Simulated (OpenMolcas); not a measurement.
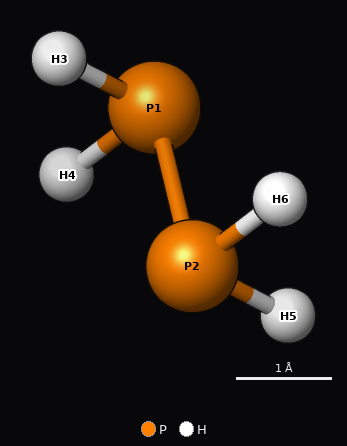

Figure 1. The input geometry (ball-and-stick view, seen at a tilt; atoms are numbered from 1 in the order of the input). Bond lengths as drawn: H–P 1.40 Å and P–P 2.15 Å.

P$_{2}$H$_{4}$ (charge +1): single-point calculation (part 1 of 2)

P$_{2}$H$_{4}$, charge +1, multiplicity 2, computed with CASPT2/STO-3G (OpenMolcas 26.06).

The geometry is that of the parent species in another charge or spin state. The geometry comes from this level: GFN2-xTB.

## Input
```
* H4P2 CASPT2
&gateway
baslib=$CurrDir
coord
6
bohr
P     -0.53501926    -0.33051310    -1.93755509
P      0.53586964     0.32699821     1.93303865
H     -3.09544698     0.12147160    -1.48574047
H     -0.83476762    -2.92826291    -1.59848153
H      3.09773355    -0.11744648     1.49220334
H      0.83163067     2.92775268     1.59653512
basis=STO-3G
group=NoSym
&seward
&rasscf
fileorb=$CurrDir/step2.RasOrb
spin=2
nactel=3 0 0
inactive=15
ras2=3
orblisting=Nothing
&caspt2
imaginary=0.1
frozen=10
```

Machine: 1 thread of Arm Neoverse V1, 24 GiB of memory available, shared host.

Launch command:
```bash
export MOLCAS_MEM=1860
pymolcas step3.input > step3.log
```

## What the program printed
```
--- Start Module: gateway ---

                                              &GATEWAY

                       available to each process: 1.9 GB of memory, 1 thread

 Basis Set     1 Label: P.STO-3G
 Basis set is read from library:.
 basistype.tbl is not found

 Basis Set     2 Label: H.STO-3G
 Basis set is read from library:.
 basistype.tbl is not found

++    Symmetry information:
      ---------------------

                    Character Table for C1

                             E
                    a        1  x, y, xy, Rz, z, xz, Ry, yz, Rx, I
--

++    Basis set information:
      ----------------------

      Basis set label: P.STO-3G.........

      Electronic valence basis set:
      ------------------
      Associated Effective Charge  15.000000 au
      Associated Actual Charge     15.000000 au
      Nuclear Model: Point charge

      Shell  nPrim  nBasis  Cartesian Spherical Contaminant
         s       9       3        X
         p       6       2        X

      Basis set label: H.STO-3G.........

      Electronic valence basis set:
      ------------------
      Associated Effective Charge   1.000000 au
      Associated Actual Charge      1.000000 au
      Nuclear Model: Point charge

      Shell  nPrim  nBasis  Cartesian Spherical Contaminant
         s       3       1        X
--

++    Molecular structure info:
      -------------------------

                    ************************************************
                    **** Cartesian Coordinates / bohr, angstrom ****
                    ************************************************

     Center  Label                x              y              z                     x              y              z
        1      P1              -0.535019      -0.330513      -1.937555             -0.283120      -0.174900      -1.025310
        2      P2               0.535870       0.326998       1.933039              0.283570       0.173040       1.022920
        3      H3              -3.095447       0.121472      -1.485740             -1.638040       0.064280      -0.786220
        4      H4              -0.834768      -2.928263      -1.598482             -0.441740      -1.549570      -0.845880
        5      H5               3.097734      -0.117446       1.492203              1.639250      -0.062150       0.789640
        6      H6               0.831631       2.927753       1.596535              0.440080       1.549300       0.844850

                    ***************************************
                    *    InterNuclear Distances / bohr    *
                    ***************************************

               1 P1            2 P2            3 H3            4 H4            5 H5            6 H6
    1 P1       0.000000
    2 P2       4.069474        0.000000
    3 H3       2.638980        4.991668        0.000000
    4 H4       2.636878        4.994698        3.797929        0.000000
    5 H5       5.000553        2.637236        6.876097        5.737385        0.000000
    6 H6       4.997381        2.639059        5.726917        6.875895        3.797281        0.000000

                    *******************************************
                    *    InterNuclear Distances / angstrom    *
                    *******************************************

               1 P1            2 P2            3 H3            4 H4            5 H5            6 H6
    1 P1       0.000000
    2 P2       2.153473        0.000000
    3 H3       1.396488        2.641477        0.000000
    4 H4       1.395376        2.643080        2.009777        0.000000
    5 H5       2.646179        1.395565        3.638674        3.036093        0.000000
    6 H6       2.644500        1.396530        3.030554        3.638567        2.009435        0.000000

                    **************************************
                    *    Valence Bond Angles / degree    *
                    **************************************
                          Atom centers                 Phi
                      3 H3       1 P1       4 H4        92.09
                      5 H5       2 P2       6 H6        92.06
--

            Nuclear Potential Energy             91.20973140 au

--- Stop Module: gateway /rc=_RC_ALL_IS_WELL_ ---

--- Start Module: seward ---

                                              &SEWARD

                       available to each process: 1.9 GB of memory, 1 thread

               SEWARD will generate:
                  Multipole Moment integrals up to order  2
                  Kinetic Energy integrals
                  Nuclear Attraction integrals (point charge)
                  One-Electron Hamiltonian integrals
                  Velocity integrals
                  Orbital angular momentum around (  0.0004  -0.0016  -0.0021 )
                  Velocity quadrupole around (  0.0004  -0.0016  -0.0021 )
                  Two-Electron Repulsion integrals

                   Integrals are discarded if absolute value <: 1.00E-14
                   Integral cutoff threshold is set to       <: 1.00E-16

            Nuclear Potential Energy             91.20973140 au

      Basis set specifications :
      Symmetry species         a
      Basis functions           22

--- Stop Module: seward /rc=_RC_ALL_IS_WELL_ ---

--- Start Module: rasscf ---

                                              &RASSCF

                       available to each process: 1.9 GB of memory, 1 thread

      Header of the ONEINT file:
      --------------------------

      OrdInt status: non-squared

      Cartesian coordinates in angstrom:
      -----------------------------------------------------
      No.  Label        X            Y            Z
      -----------------------------------------------------
       1   P1        -0.28312000  -0.17490000  -1.02531000
       2   P2         0.28357000   0.17304000   1.02292000
       3   H3        -1.63804000   0.06428000  -0.78622000
       4   H4        -0.44174000  -1.54957000  -0.84588000
       5   H5         1.63925000  -0.06215000   0.78964000
       6   H6         0.44008000   1.54930000   0.84485000
      -----------------------------------------------------
      Nuclear repulsion energy =   91.20973140

++    Wave function specifications:
      -----------------------------

      Number of closed shell electrons          30
      Number of electrons in active shells       3
      Max number of holes in RAS1 space          0
      Max nr of electrons in RAS3 space          0
      Number of inactive orbitals               15
      Number of active orbitals                  3
      Number of secondary orbitals               4
      Spin quantum number                      0.5
      State symmetry                             1
--

++    Orbital specifications:
      -----------------------

      Symmetry species                           1
                                                 a
      Frozen orbitals                            0
      Inactive orbitals                         15
      Active orbitals                            3
      RAS1 orbitals                              0
      RAS2 orbitals                              3
      RAS3 orbitals                              0
      Secondary orbitals                         4
      Deleted orbitals                           0
      Number of basis functions                 22
--

++    CI expansion specifications:
      ----------------------------

      Number of CSFs                             8
      Number of determinants                     9
      Number of root(s) required                 1
      Root chosen for geometry opt.              1
      CI root used                               1

      highest root included in the CI            1
      max. size of the explicit Hamiltonian      8
--

++    Optimization specifications:
      ----------------------------

      RASSCF algorithm: Conventional
      Maximum number of macro iterations       200
      Maximum number of SX iterations          100
      Threshold for RASSCF energy            1.000E-08
      Threshold for max MO rotation          1.000E-01
      Threshold for max BLB element          1.000E-04
      Level shift parameter                  5.000E-01
      Make Quasi-Newton update
--

      The MO-coefficients are taken from the file:
      step2.RasOrb
      Title: RASSCF average (pseudo-natural) orbitals

      Total molecular charge    1.00

      ************************************************************************************************************************
      *                                            Wave function control section                                             *
      ************************************************************************************************************************

                                         RASSCF iterations: Energy and convergence statistics
                                         ----------------------------------------------------

          iter iter root      energy       change     param      element    value   shift minimum  type update hh:mm:ss
 Nr of preliminary CI iterations:   1
        1   1    3    1  -675.93615922    0.00E+00  -1.17E-05   13  20 1  1.63E-05   0.24   0.00    SX    NO    0:00:00
        2   1    3    1  -675.93615922   -3.74E-10  -7.36E-06   13  20 1  4.27E-06   0.24   0.00    SX    NO    0:00:00
        3   1    3    1  -675.93615922   -4.40E-11  -3.54E-06   13  20 1  2.31E-06   0.24   0.00    SX    NO    0:00:00
        4   1    2    1  -675.93615922   -1.31E-11   2.82E-06   13  20 1  9.20E-07   0.24   0.00    SX    NO    0:00:00
      Convergence after  4 iterations
        5   1    2    1  -675.93615922   -4.55E-12   2.82E-06   15  18 1  5.04E-07   0.24   0.00    SX    NO    0:00:00

      ************************************************************************************************************************
                                                      Wave function printout:
                       occupation of active orbitals, and spin coupling of open shells (u,d: Spin up or down)
      ************************************************************************************************************************
```

Time and hardware: the OpenMolcas run behind this (6 atoms in its input) took 1.8 s on one thread of Arm Neoverse V1. The machine was shared with other jobs.
